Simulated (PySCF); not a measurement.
# C4H6Se: NMR shifts, electronic excitations and K edges in gas and solvents, part 2 of 2

PySCF 2.14.0. Atoms count from 0. Earlier steps stand in the parts before.

## Step 5: TDDFT and polarisability: PBE0/def2-SVPD

Job settings and geometry (Å):

```
{"job": {"kind": "uv", "xc": "PBE0", "basis": "def2-SVPD", "dynamic": true, "nstates": 6, "ntriplets": 0}, "charge": 0, "multiplicity": 1}
C      0.885602    -0.736736     0.175704
C      1.541230     0.363700    -0.207922
Se     0.423530     1.792375    -0.762233
C     -1.053682     0.763861     0.034994
C     -0.611676    -0.697986     0.039064
H      1.405528    -1.643470     0.496766
H      2.625894     0.481334    -0.243508
H     -1.972948     0.940554    -0.538486
H     -1.191681     1.142503     1.058565
H     -1.122263    -1.253687     0.842532
H     -0.895400    -1.189801    -0.911725
```

Method: TDDFT PBE0/def2-SVPD, vertical, gas phase, core orbitals frozen in the response.

Log:

```text
coarse grid: 42888 points
cycle   1  E = -2556.6780721237  dE = -3.634e-01  |g| = 2.753e-01  |ddm| = 5.101e+00
cycle   2  E = -2556.6747410757  dE =  3.331e-03  |g| = 2.984e-01  |ddm| = 1.009e+00
cycle   3  E = -2556.6965878069  dE = -2.185e-02  |g| = 6.312e-02  |ddm| = 5.765e-01
cycle   4  E = -2556.6977326274  dE = -1.145e-03  |g| = 2.301e-02  |ddm| = 1.691e-01
cycle   5  E = -2556.6978693537  dE = -1.367e-04  |g| = 9.520e-03  |ddm| = 5.283e-02
cycle   6  E = -2556.6978915605  dE = -2.221e-05  |g| = 2.681e-03  |ddm| = 1.589e-02
cycle   7  E = -2556.6978932679  dE = -1.707e-06  |g| = 3.085e-04  |ddm| = 4.316e-03
final grid: 90144 points
cycle   8  E = -2556.6978926409  dE = -4.215e-08  |g| = 3.488e-04  |ddm| = 7.950e-03
cycle   9  E = -2556.6978926108  dE =  3.012e-08  |g| = 4.771e-04  |ddm| = 1.322e-03
cycle  10  E = -2556.6978926646  dE = -5.385e-08  |g| = 9.533e-05  |ddm| = 7.953e-04
cycle  11  E = -2556.6978926667  dE = -2.064e-09  |g| = 8.354e-06  |ddm| = 1.390e-04
cycle  12  E = -2556.6978926667  dE = -1.182e-11  |g| = 3.988e-06  |ddm| = 2.673e-05
converged SCF energy = -2556.6978926667

Static polarisability (au): isotropic 72.839, principal 56.715 73.151 88.650

Singlet excitations
state   eV       nm        f      main configurations
  1   4.1621    297.9   0.00165   H->L 0.91
  2   4.9737    249.3   0.09815   H->L+1 0.89
  3   5.3813    230.4   0.02429   H->L+2 0.97
  4   5.6224    220.5   0.01439   H->L+3 0.96
  5   6.0532    204.8   0.03115   H->L+4 0.99
  6   6.1699    201.0   0.00334   H->L+5 0.96
```

It took 13 s on 1 thread of Intel Xeon 6975P-C, shared host; peak memory 0.83 GiB.

The orbitals next to the gap, with their largest atomic shares:

```
orbital     eV                       atoms
 HOMO−3  -9.82  Se2 26 %, C1 20 %, C3 18 %
 HOMO−2  -8.96  Se2 50 %, C1 14 %, C3 12 %
 HOMO−1  -8.39  C1 30 %, Se2 28 %, C0 18 %
   HOMO  -5.77  Se2 54 %, C0 16 %, C1 14 %
   LUMO  -0.13  Se2 56 %, C3 13 %, C1 12 %
 LUMO+1   0.13  C1 29 %, C0 25 %, Se2 22 %
 LUMO+2   0.75  Se2 32 %, C0 12 %, C4 11 %
```

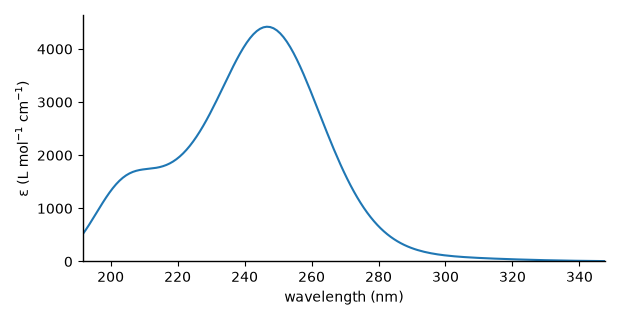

Absorption spectrum: each of the 6 states is a Gaussian band of 0.4 eV half-width at 1/e. Beyond the last state computed it falls off for lack of states.

Ground-state properties from the same run:

```
           property  computed
  dipole moment (D)      1.62
polarisability (Å³)     10.79
 HOMO–LUMO gap (eV)      5.63
      −ε(HOMO) (eV)      5.77
C6 with itself (au)      1961
```

## Step 6: TDDFT and polarisability: PBE0/def2-SVPD in benzene

The job, as its differences from that of step 5:

```diff
@@ -1,2 +1,2 @@
-{"job": {"kind": "uv", "xc": "PBE0", "basis": "def2-SVPD", "dynamic": true, "nstates": 6, "ntriplets": 0}, "charge": 0, "multiplicity": 1}
+{"job": {"kind": "uv", "xc": "PBE0", "basis": "def2-SVPD", "solvent": "benzene", "nstates": 6, "ntriplets": 0}, "charge": 0, "multiplicity": 1}
 C      0.885602    -0.736736     0.175704
```

Level: TDDFT PBE0/def2-SVPD, vertical, IEF-PCM benzene (non-equilibrium linear response), core orbitals frozen in the response.

Log:

```text
coarse grid: 42888 points
cycle   1  E = -2556.6812351094  dE = -3.664e-01  |g| = 2.710e-01  |ddm| = 5.101e+00
cycle   2  E = -2556.6782782093  dE =  2.957e-03  |g| = 2.901e-01  |ddm| = 1.040e+00
cycle   3  E = -2556.6991865562  dE = -2.091e-02  |g| = 5.622e-02  |ddm| = 5.492e-01
cycle   4  E = -2556.7000673668  dE = -8.808e-04  |g| = 2.004e-02  |ddm| = 1.440e-01
cycle   5  E = -2556.7001643825  dE = -9.702e-05  |g| = 8.169e-03  |ddm| = 4.429e-02
cycle   6  E = -2556.7001814087  dE = -1.703e-05  |g| = 2.079e-03  |ddm| = 1.354e-02
cycle   7  E = -2556.7001823649  dE = -9.562e-07  |g| = 2.276e-04  |ddm| = 3.151e-03
final grid: 90144 points
cycle   8  E = -2556.7001817177  dE = -4.438e-08  |g| = 2.649e-04  |ddm| = 7.830e-03
cycle   9  E = -2556.7001817032  dE =  1.449e-08  |g| = 3.489e-04  |ddm| = 1.038e-03
cycle  10  E = -2556.7001817343  dE = -3.111e-08  |g| = 4.910e-05  |ddm| = 5.595e-04
cycle  11  E = -2556.7001817348  dE = -4.961e-10  |g| = 9.208e-06  |ddm| = 7.425e-05
converged SCF energy = -2556.7001817348

Static polarisability (au): isotropic 85.377, principal 66.082 84.747 105.304

Singlet excitations
state   eV       nm        f      main configurations
  1   4.1852    296.2   0.00260   H->L 0.91
  2   4.9607    249.9   0.14733   H->L+1 0.90
  3   5.3763    230.6   0.04492   H->L+2 0.97
  4   5.6401    219.8   0.01373   H->L+3 0.98
  5   6.0727    204.2   0.03823   H->L+4 0.99
  6   6.2613    198.0   0.00767   H->L+5 0.97
```

Wall time 11 s (1 thread of Intel Xeon 6975P-C, shared host); peak memory 0.78 GiB.

This run: HOMO -5.79 eV, LUMO -0.10 eV; lowest singlet 4.19 eV.

## Step 7: Excited states and response: PBE0/def2-SVPD in dimethylsulfoxide

The job, as its differences from that of step 6:

```diff
@@ -1,2 +1,2 @@
-{"job": {"kind": "uv", "xc": "PBE0", "basis": "def2-SVPD", "solvent": "benzene", "nstates": 6, "ntriplets": 0}, "charge": 0, "multiplicity": 1}
+{"job": {"kind": "uv", "xc": "PBE0", "basis": "def2-SVPD", "solvent": "dimethylsulfoxide", "nstates": 6, "ntriplets": 0}, "charge": 0, "multiplicity": 1}
 C      0.885602    -0.736736     0.175704
```

Method: TDDFT PBE0/def2-SVPD, vertical, IEF-PCM dimethylsulfoxide (non-equilibrium linear response), core orbitals frozen in the response.

Log:

```text
coarse grid: 42888 points
cycle   1  E = -2556.6848497583  dE = -3.698e-01  |g| = 2.669e-01  |ddm| = 5.101e+00
cycle   2  E = -2556.6830063977  dE =  1.843e-03  |g| = 2.790e-01  |ddm| = 1.104e+00
cycle   3  E = -2556.7024215845  dE = -1.942e-02  |g| = 4.963e-02  |ddm| = 5.119e-01
cycle   4  E = -2556.7030821793  dE = -6.606e-04  |g| = 1.788e-02  |ddm| = 1.250e-01
cycle   5  E = -2556.7031569639  dE = -7.478e-05  |g| = 6.908e-03  |ddm| = 3.958e-02
cycle   6  E = -2556.7031695131  dE = -1.255e-05  |g| = 1.680e-03  |ddm| = 1.176e-02
cycle   7  E = -2556.7031701114  dE = -5.983e-07  |g| = 1.991e-04  |ddm| = 2.494e-03
final grid: 90144 points
cycle   8  E = -2556.7031694612  dE = -4.898e-08  |g| = 2.290e-04  |ddm| = 7.673e-03
cycle   9  E = -2556.7031694539  dE =  7.376e-09  |g| = 2.837e-04  |ddm| = 9.125e-04
cycle  10  E = -2556.7031694746  dE = -2.072e-08  |g| = 2.287e-05  |ddm| = 4.437e-04
cycle  11  E = -2556.7031694747  dE = -9.413e-11  |g| = 8.516e-06  |ddm| = 4.452e-05
converged SCF energy = -2556.7031694747

Static polarisability (au): isotropic 105.395, principal 84.396 101.853 129.936

Singlet excitations
state   eV       nm        f      main configurations
  1   4.2523    291.6   0.00262   H->L 0.91
  2   5.0344    246.3   0.14907   H->L+1 0.89
  3   5.3965    229.7   0.05636   H->L+2 0.95
  4   5.6961    217.7   0.01094   H->L+3 0.97
  5   6.1065    203.0   0.03835   H->L+4 0.99
  6   6.3929    193.9   0.01011   H->L+5 0.97
```

Run time: 11 s. Hardware: 1 thread of Intel Xeon 6975P-C, shared host; peak memory 0.78 GiB.

Key values: HOMO -5.86 eV, LUMO -0.11 eV; lowest singlet 4.25 eV.

## Step 8: Core excitations: BHandHLYP/def2-SVPD+aug-pcX-1+pcseg-1

The job, as its differences from that of step 7:

```diff
@@ -1,2 +1,2 @@
-{"job": {"kind": "uv", "xc": "PBE0", "basis": "def2-SVPD", "solvent": "dimethylsulfoxide", "nstates": 6, "ntriplets": 0}, "charge": 0, "multiplicity": 1}
+{"job": {"kind": "xas", "xc": "BHandHLYP", "basis": {"default": "aug-pcX-1", "H": "pcseg-1", "Se": "def2-SVPD"}}, "charge": 0, "multiplicity": 1}
 C      0.885602    -0.736736     0.175704
```

Method: core-valence-separated TDA BHandHLYP/aug-pcX-1 H:pcseg-1 Se:def2-SVPD, K edges, non-relativistic, gas phase.

Log:

```text
coarse grid: 42888 points
cycle   1  E = -2557.1129539239  dE = -1.975e-01  |g| = 2.422e-01  |ddm| = 4.270e+00
cycle   2  E = -2557.1297281834  dE = -1.677e-02  |g| = 1.061e-01  |ddm| = 6.843e-01
cycle   3  E = -2557.1319809325  dE = -2.253e-03  |g| = 5.421e-02  |ddm| = 2.333e-01
cycle   4  E = -2557.1326848906  dE = -7.040e-04  |g| = 1.465e-02  |ddm| = 9.179e-02
cycle   5  E = -2557.1327431849  dE = -5.829e-05  |g| = 5.269e-03  |ddm| = 3.112e-02
cycle   6  E = -2557.1327500128  dE = -6.828e-06  |g| = 1.129e-03  |ddm| = 8.340e-03
final grid: 90144 points
cycle   7  E = -2557.1327421032  dE = -8.140e-08  |g| = 1.238e-03  |ddm| = 4.013e-03
cycle   8  E = -2557.1327418695  dE =  2.337e-07  |g| = 1.594e-03  |ddm| = 3.551e-03
cycle   9  E = -2557.1327425239  dE = -6.544e-07  |g| = 8.684e-05  |ddm| = 1.900e-03
cycle  10  E = -2557.1327425265  dE = -2.656e-09  |g| = 4.474e-05  |ddm| = 1.860e-04
cycle  11  E = -2557.1327425274  dE = -8.176e-10  |g| = 1.133e-05  |ddm| = 1.227e-04
converged SCF energy = -2557.1327425274

C K edge
   eV          f      from atoms
  282.850   0.05851   C0
  283.302   0.06216   C1
  284.561   0.05314   C3
  285.123   0.04031   C1
  285.815   0.00907   C4 C0
  285.826   0.02132   C0 C4
  285.956   0.00549   C4
  286.224   0.00720   C0
  286.282   0.00867   C4
  286.366   0.01554   C3
  286.470   0.02717   C4
  286.472   0.01958   C1
  286.884   0.03020   C3
  287.013   0.00248   C0
  287.122   0.00545   C3
  287.140   0.00063   C0
  287.213   0.00476   C1
  287.309   0.00116   C0
  287.397   0.00163   C4
  287.487   0.00139   C4
```

It took 9 s on 1 thread of Intel Xeon 6975P-C, shared host; peak memory 0.87 GiB.

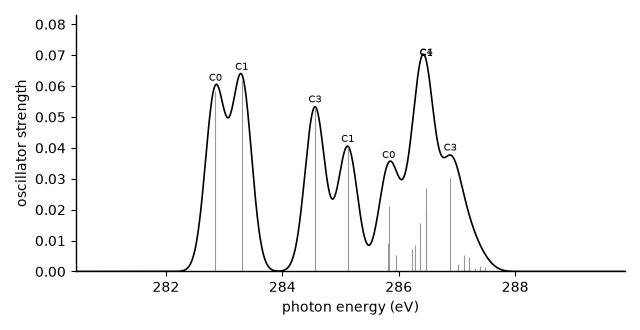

The C K edge. Lines are broadened to a width of 0.40 eV (Gaussian).

## Step 9: Run by run: NMR shifts

Shifts (ppm) of some atoms, chosen among heavy atoms and hydrogens apart, means over like atoms, with basis size and wall time:

```
                               run     C1     C0    C4    C3    H5    H7  Se2  functions   time
          PBE0/pcSseg-1 in benzene  139.3  133.1  39.6  35.9  5.84  3.04  323        139  9.8 s
PBE0/pcSseg-1 in dimethylsulfoxide  138.2  136.5  40.3  36.9  6.04  3.15  321        139  8.7 s
```

The continuum's effect on the ground state:

```
          solvent      ε  polarisation energy (Eh)  μ (D)
          benzene   2.27                   -0.0024   1.84
dimethylsulfoxide  46.83                   -0.0060   2.23
```

## Step 10: Run by run: electronic excitations

Excitations and ground-state properties, with basis size and wall time:

```
                                run  lowest singlet (eV)  brightest (eV)      f  gap (eV)  α (Å³)  μ (D)  functions  time
                     PBE0/def2-SVPD                 4.16            4.97  0.098      5.63   10.79   1.62        169  13 s
          PBE0/def2-SVPD in benzene                 4.19            4.96  0.147      5.68   12.65   1.95        169  11 s
PBE0/def2-SVPD in dimethylsulfoxide                 4.25            5.03  0.149      5.75   15.62   2.41        169  11 s
```

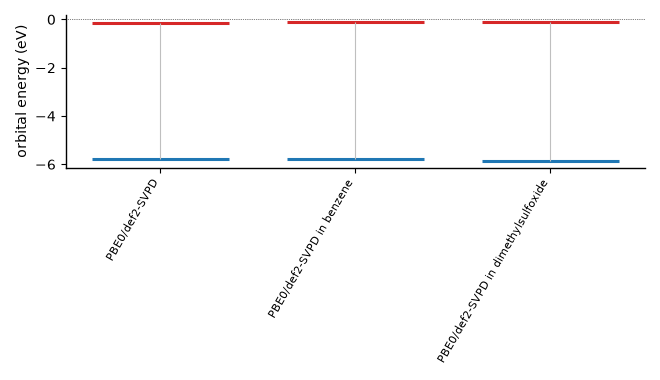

HOMO (blue) and LUMO (red) run by run.

The continuum's effect on the ground state:

```
          solvent      ε  polarisation energy (Eh)  μ (D)
          benzene   2.27                   -0.0025   1.95
dimethylsulfoxide  46.83                   -0.0062   2.41
```

## Step 11: What came out

What follows sums up all 2 parts.

```
                                                                       quantity                                                  value
                                                                    point group                                                     C1
                                           rotational constants (main isotopes)                                   6.55, 2.99, 2.14 GHz
                                13C shifts against TMS (PBE0/pcSseg-1, benzene)                           139.3, 133.1, 39.6, 35.9 ppm
1H shifts against TMS (PBE0/pcSseg-1, benzene, means over atoms taken as alike)                             6.39, 5.84, 3.04, 2.74 ppm
                             77Se shifts against Me2Se (PBE0/pcSseg-1, benzene)                                                323 ppm
                                                lowest singlet (PBE0/def2-SVPD)                            4.16 eV (298 nm), f = 0.002
                                       brightest single state of those computed                            state 2, 4.97 eV, f = 0.098
                                                                       C K edge  first line 282.85 eV, strongest 283.30 eV (f = 0.062)
                                                       range of the shift of C0                                     133.1 to 136.5 ppm
                                                    range of the lowest singlet                                        4.16 to 4.25 eV
```

In words: Relaxing lowered the energy by 0.121 eV in 5 steps; the close pair that moved most is C0–H5, from 1.040 to 1.093 Å. No frequency check was run at this level, so the end point may be a saddle. At PBE0/pcSseg-1: Shielding is most anisotropic at Se2 (span 1065 ppm, paramagnetic term -1527 ppm). The first singlet state (HOMO→LUMO 0.91) lies at 4.16 eV and is weak; of the 6 states computed, the strongest absorption comes from state 2 at 4.97 eV. At the C edge the strongest single line lifts a 1s electron of C1 into several orbitals, led by LUMO+2 (weight 0.54), 0.5 eV above the first line. Absolute edge energies from this method are off by several eV; spacings are better. In ppm, C0 moves most: its shift spreads over 3.4 ppm, from 133.1 (PBE0/pcSseg-1 in benzene) to 136.5 (PBE0/pcSseg-1 in dimethylsulfoxide). The continuum holds electrostatics alone: no hydrogen bonds to the solvent, and the gas-phase geometry is kept. The lowest singlet runs from 4.16 eV (PBE0/def2-SVPD) to 4.25 eV (PBE0/def2-SVPD in dimethylsulfoxide), while the orbital gap spans 5.63 to 5.75 eV. The lowest state need not be the same one in every run. Spin-orbit coupling is left out, which matters for shieldings and couplings at and beside the heavy atoms.
